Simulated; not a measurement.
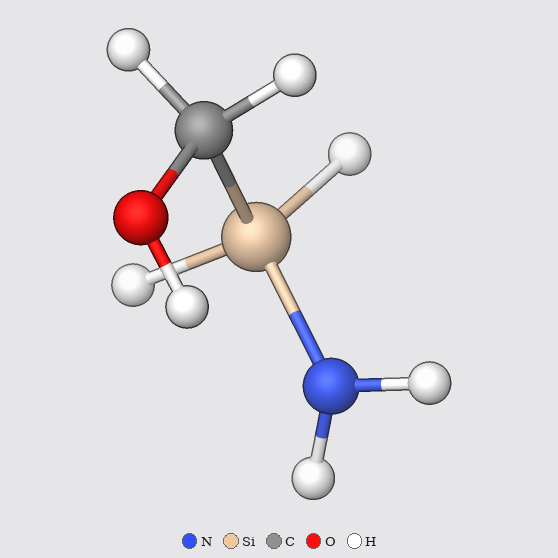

The structure as it stands in the input.

Input file:

```yaml
crystal:
  periodic: [false, false, false]
  atoms:
    - {symbol: N, position_ang: [-1.189090, 0.782903, -0.629222]}
    - {symbol: Si, position_ang: [-0.552096, -0.155499, 0.680914]}
    - {symbol: C, position_ang: [1.267885, -0.397391, 0.258710]}
    - {symbol: O, position_ang: [1.403823, -0.723316, -1.115365]}
    - {symbol: H, position_ang: [-2.117102, 0.579827, -0.964597]}
    - {symbol: H, position_ang: [-1.016812, 1.776015, -0.664903]}
    - {symbol: H, position_ang: [-1.298412, -1.440038, 0.656994]}
    - {symbol: H, position_ang: [-0.691287, 0.474280, 2.027592]}
    - {symbol: H, position_ang: [1.846612, 0.504703, 0.513346]}
    - {symbol: H, position_ang: [1.700666, -1.214715, 0.843909]}
    - {symbol: H, position_ang: [0.711113, -0.243671, -1.587076]}
basis:
  gaussian: {orbitals: "6-31G*"}
hamiltonian: {xc: {name: revPBE}, dispersion: d4}
md: {timestep: 2 fs, n_steps: 20, ensemble: nvt_langevin, temperature: 1000, initial_velocities: maxwell_boltzmann, friction: 0.01, seed: 982}
```

Command:

```sh
dft run in.yaml --threads 2 --pin off --events-out ev --progress --plain --max-ram 4352MiB
```

Output (its end):

```
mean field -12561.37587655 eV, -461.6220490569 hartree, gradient 1.9e-5 eV, S^2 0.000000; 1 other end points of the search recorded, 0 dependent functions left out
the calculation of the forces begins
reference -12561.37591407 eV, -461.6220504358 hartree; 21, 21 occupied and 57, 57 virtual orbitals, 1004 factors
md step    20: t =    40.00 fs  T =   665.6 K  F+E_penalty+E_count = -12561.99330451 eV  E_kin = 0.946341 eV  (28 SCF iters, 9 dispersion substeps)
Total energy: -12561.99334203 eV, -461.6447404947 hartree
Atom 0 at    -1.162875     0.853257    -0.627337 Å, force    -0.303596     1.094548    -0.474426 eV/Å
Atom 1 at    -0.564540    -0.304584     0.495715 Å, force     0.835224    -0.157793     0.872446 eV/Å
Atom 2 at     1.411184    -0.597997     0.150198 Å, force    -0.688431     0.473197    -0.689981 eV/Å
Atom 3 at     1.435527    -0.372902    -1.315150 Å, force     0.266531     0.384997     0.164280 eV/Å
Atom 4 at    -1.231898     0.735466    -1.652122 Å, force    -0.016098     0.227771     0.774259 eV/Å
Atom 5 at    -1.416607     1.791827    -0.245981 Å, force     0.164357    -0.953835    -0.751008 eV/Å
Atom 6 at    -1.502225    -1.563740     0.591109 Å, force     0.934376     0.518790    -0.179405 eV/Å
Atom 7 at    -0.663453     0.472519     1.781730 Å, force    -0.225908    -0.134592     0.198502 eV/Å
Atom 8 at     2.208888     0.130371     0.547552 Å, force    -1.153187    -1.038277     0.453706 eV/Å
Atom 9 at     1.657440    -1.667482     0.352291 Å, force     0.350682     0.504847    -0.209628 eV/Å
Atom 10 at     1.396688     0.624717    -1.363607 Å, force    -0.163949    -0.919653    -0.158746 eV/Å
Dipole moment:    -0.012290     0.372332    -0.005809 e Å
```

Self-consistency was reached.

The calculation behind this (11 atoms in its input) took 31 s on 2 threads of Arm Neoverse V1. The host was shared with other jobs. The program was a development build.
